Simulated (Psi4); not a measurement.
# C9H12F3Os− (SMILES C=[CH][Os-]([CH]=C)([CH]=C)([CH]=C)[C](F)(F)F): a first try and a second

Aim: the energy of C9H12F3Os− at HF/def2-TZVPPD (density fitting, core potential).

Program for the calculation: Psi4 1.11.

## (1) The system as given

C9H12F3Os− has 25 atoms, charge -1, and is taken as a singlet. SMILES: `C=[CH][Os-]([CH]=C)([CH]=C)([CH]=C)[C](F)(F)F`. The shape comes from GFN2-xTB, which is rough for such elements, and wasn't checked as a minimum. This is one conformer, not always the lowest.

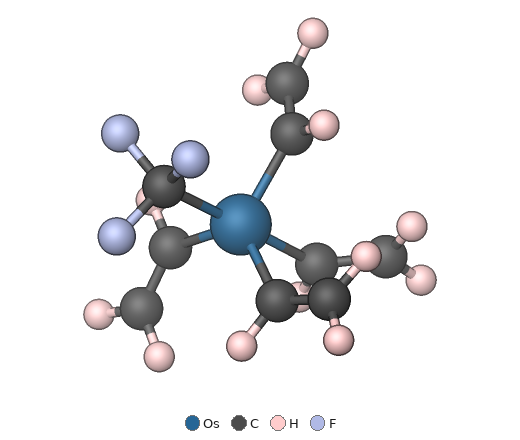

Viewed from a chosen angle; osmium blue, carbon dark grey, hydrogen pink, fluorine light blue.

## (2) Try one

Input file job.dat:

```
memory 3300 mb

molecule {
  -1 1
  Os    -0.254260    -0.040980     0.225700
  C      0.798240     0.064830    -1.579390
  C      2.090560     0.296090    -1.786130
  H      0.235190    -0.103640    -2.509940
  H      2.789430     0.471920    -0.979500
  H      2.543090     0.322540    -2.776820
  C     -1.317710    -0.184660     2.030120
  F     -0.508120    -0.262040     3.159510
  F     -2.110960    -1.320680     2.155220
  F     -2.201010     0.833970     2.366530
  C      0.718330     1.639000     0.713050
  C      0.437090     2.906550     0.458640
  H      1.545120     1.400480     1.407310
  H     -0.347440     3.187940    -0.231180
  H      0.974410     3.736040     0.906220
  C      0.666600    -1.814590     0.325430
  C      1.849670    -2.120340     0.833450
  H     -0.028060    -2.627510     0.045590
  H      2.572170    -1.357010     1.090700
  H      2.178100    -3.139950     1.006040
  C     -1.931440     0.139250    -0.859960
  C     -2.584850    -0.782940    -1.550040
  H     -2.381260     1.141660    -0.743830
  H     -2.176470    -1.773760    -1.704690
  H     -3.556430    -0.612160    -2.002060
  symmetry c1
}

set basis def2-TZVPPD
set d_convergence 1e-14
set maxiter 60

e = energy('hf')
print_variables()
```

Launch:

```bash
psi4 -i job.dat -o job.out -n 1
```

job.out:

```text
Psi4 1.11 release

   => Loading Basis Set <=

    Name: DEF2-TZVPPD
    Role: ORBITAL
    Keyword: BASIS

    !!!  WARNING: ECP capability is in beta. Please check occupations closely.  !!!

         ---------------------------------------------------------
                                   SCF
                              RHF Reference
                        1 Threads,   3147 MiB Core
         ---------------------------------------------------------

  ==> Geometry <==

    Molecular point group: c1
    Full point group: C1

    Geometry (in Angstrom), charge = -1, multiplicity = 1:

[... 98 lines left out ...]
   @DF-RHF iter   1:  -735.37026439187207   -2.21034e+00   1.64501e-03 ADIIS/DIIS
[... 2 lines left out ...]
   @DF-RHF iter   4:  -736.07374819280665   -4.14259e-02   1.33166e-04 ADIIS/DIIS
[... 2 lines left out ...]
   @DF-RHF iter   7:  -736.08736412287203   -8.72153e-04   8.94604e-06 DIIS
[... 3 lines left out ...]
   @DF-RHF iter  51:  -736.08758036356448   -2.95586e-12   5.31816e-13 DIIS
[... 2 lines left out ...]
   @DF-RHF iter  54:  -736.08758036355948    5.45697e-12   5.77903e-13 DIIS
[... 2 lines left out ...]
   @DF-RHF iter  57:  -736.08758036356608    5.68434e-13   6.37339e-13 DIIS
[... 2 lines left out ...]
   @DF-RHF iter  60:  -736.08758036356664   -1.02318e-12   5.94080e-13 DIIS
[... 1 line left out ...]
PsiException: Could not converge SCF iterations in 60 iterations.

  Failed to converge.

psi4.driver.p4util.exceptions.SCFConvergenceError: Could not converge SCF iterations in 60 iterations.

Printing out the relevant lines from the Psithon --> Python processed input file:
    """)
    core.IO.set_default_namespace("")
    core.set_global_option("BASIS", "def2-TZVPPD")
    core.set_global_option("D_CONVERGENCE", 1e-14)
    core.set_global_option("MAXITER", 60)
--> e = energy('hf')
    print_variables()

!------------------------------------------------------!
!                                                      !
!  Could not converge SCF iterations in 60 iterations. !
!                                                      !
!------------------------------------------------------!

    Psi4 run time: 0:20:52.75
```

Run time: 21 min. Hardware: 1 thread of Intel Xeon Platinum 8259CL at 2.50GHz (Skylake/Cascade Lake), shared host; peak memory 2.6 GiB.

## (3) Reading the log

The iterations ended before the threshold was met.

The log says `Could not converge SCF iterations in 60 iterations.`. The fault: the convergence threshold is tighter than the arithmetic can reach. To mend it: density convergence threshold at its default in place of 1e-14.

## (4) Second attempt

Input file input.in:

```
memory 3.3 GB

molecule mol {
  -1 1
  Os    -0.254260    -0.040980     0.225700
  C      0.798240     0.064830    -1.579390
  C      2.090560     0.296090    -1.786130
  H      0.235190    -0.103640    -2.509940
  H      2.789430     0.471920    -0.979500
  H      2.543090     0.322540    -2.776820
  C     -1.317710    -0.184660     2.030120
  F     -0.508120    -0.262040     3.159510
  F     -2.110960    -1.320680     2.155220
  F     -2.201010     0.833970     2.366530
  C      0.718330     1.639000     0.713050
  C      0.437090     2.906550     0.458640
  H      1.545120     1.400480     1.407310
  H     -0.347440     3.187940    -0.231180
  H      0.974410     3.736040     0.906220
  C      0.666600    -1.814590     0.325430
  C      1.849670    -2.120340     0.833450
  H     -0.028060    -2.627510     0.045590
  H      2.572170    -1.357010     1.090700
  H      2.178100    -3.139950     1.006040
  C     -1.931440     0.139250    -0.859960
  C     -2.584850    -0.782940    -1.550040
  H     -2.381260     1.141660    -0.743830
  H     -2.176470    -1.773760    -1.704690
  H     -3.556430    -0.612160    -2.002060
  symmetry c1
}

set {
  basis def2-TZVPPD
}

E = energy("scf")
```

Launch:

```bash
psi4 -i input.in -o input.out -n 1
```

input.out:

```text
[...]
    !!!  WARNING: ECP capability is in beta. Please check occupations closely.  !!!
[...]
  Running in c1 symmetry.
[...]
  Nuclear repulsion =  964.134518919304128
[...]
  Multiplicity = 1
[...]
  Nalpha       = 55
  Nbeta        = 55
[...]
    Number of basis functions: 716
[...]
   @DF-RHF iter   1:  -735.37026439187207   -2.21034e+00   1.64501e-03 ADIIS/DIIS
[...]
   @DF-RHF iter  13:  -736.08758030944398   -1.25343e-07   1.51100e-07 DIIS
[...]
    Orbital Energies [Eh]
    ---------------------
    Doubly Occupied:
       1A    -26.145588     2A    -26.143899     3A    -26.142769
       4A    -11.280674     5A    -11.108911     6A    -11.108661
       7A    -11.107211     8A    -11.091994     9A    -11.087546
      10A    -11.086613    11A    -11.049437    12A    -11.047056
      13A     -3.843744    14A     -2.119819    15A     -2.119630
      16A     -2.106148    17A     -1.516570    18A     -1.429020
      19A     -1.427677    20A     -0.904742    21A     -0.897923
      22A     -0.895776    23A     -0.852169    24A     -0.769063
      25A     -0.654542    26A     -0.647497    27A     -0.645807
      28A     -0.611523    29A     -0.611169    30A     -0.608215
      31A     -0.595402    32A     -0.519444    33A     -0.519313
      34A     -0.501484    35A     -0.498532    36A     -0.492228
[...]
  @DF-RHF Final Energy:  -736.08758030944398
   => Energetics <=
    Nuclear Repulsion Energy =            964.1345189193041278
    One-Electron Energy =               -2978.9633992474555271
    Two-Electron Energy =                1278.7413000187073067
    Total Energy =                       -736.0875803094440926
[...]
 Multipole Moments:
 ------------------------------------------------------------------------------------
     Multipole            Electronic (a.u.)      Nuclear  (a.u.)        Total (a.u.)
 ------------------------------------------------------------------------------------
 L = 1.  Multiply by 2.5417464519 to convert [e a0] to [Debye]
 Dipole X            :          2.1234727           -2.1713212           -0.0478485
 Dipole Y            :          0.0924175           -0.1207036           -0.0282861
 Dipole Z            :        -16.9427041           16.6498643           -0.2928398
 Magnitude           :                                                    0.2980683
[...]
```

Run time: 5.2 min. Hardware: 1 thread of Intel Xeon Platinum 8259CL at 2.50GHz (Skylake/Cascade Lake), shared host; peak memory 2.6 GiB.

## (5) Summary of results

At HF/def2-TZVPPD (density fitting, core potential):

```
                                             quantity          value
                                         total energy  -736.08758 Eh
                                          HOMO energy       -4.90 eV
                                          LUMO energy        3.62 eV
HOMO–LUMO gap (to an unbound level, set by the basis)        8.52 eV
```
